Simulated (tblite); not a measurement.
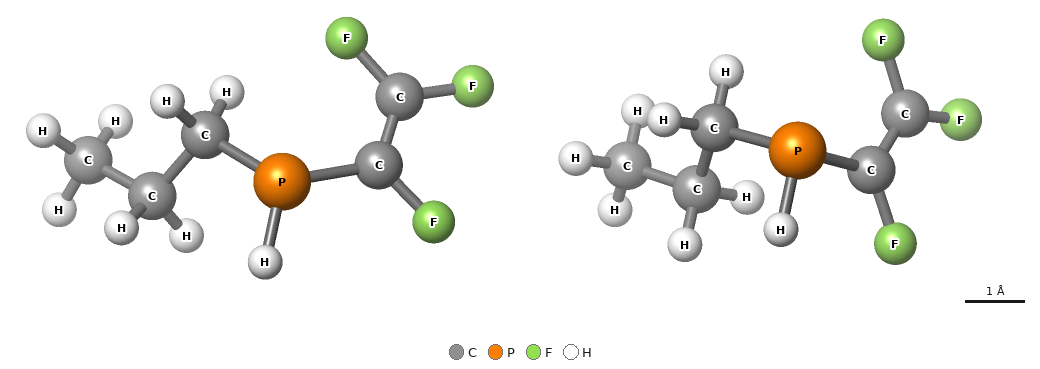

Two geometries of C5H8F3P, drawn at one scale. One is the start of a relaxation, the other its converged end. A ball-and-stick model, seen at a tilt.

These are results of GFN2-xTB geometry optimisation, gas phase in tblite 0.8.0, not measurements. 

Which one is relaxed?

The right one is the relaxed one. An F atom moves most after the best rigid fit: 1.11 Å. Largest moves by element: F 1.11 Å, H 0.96 Å, P 0.75 Å, C 0.49 Å. Near-neighbour distances that change, for instance: H–P 1.451 → 1.398 Å, C–H 1.137 → 1.094 Å, C–F 1.361 → 1.324 Å, C–P 1.809 → 1.840 Å. Among the angles between lasting bonds that change: C–P–H 114.3° → 91.7°, C–P–H 112.7° → 96.0°, C–P–C 113.5° → 98.7°. After 175 geometry steps the energy has fallen by 33.5 kcal/mol. Cost: 1.1 s on 1 thread of Arm Neoverse V2, with other jobs on the host.
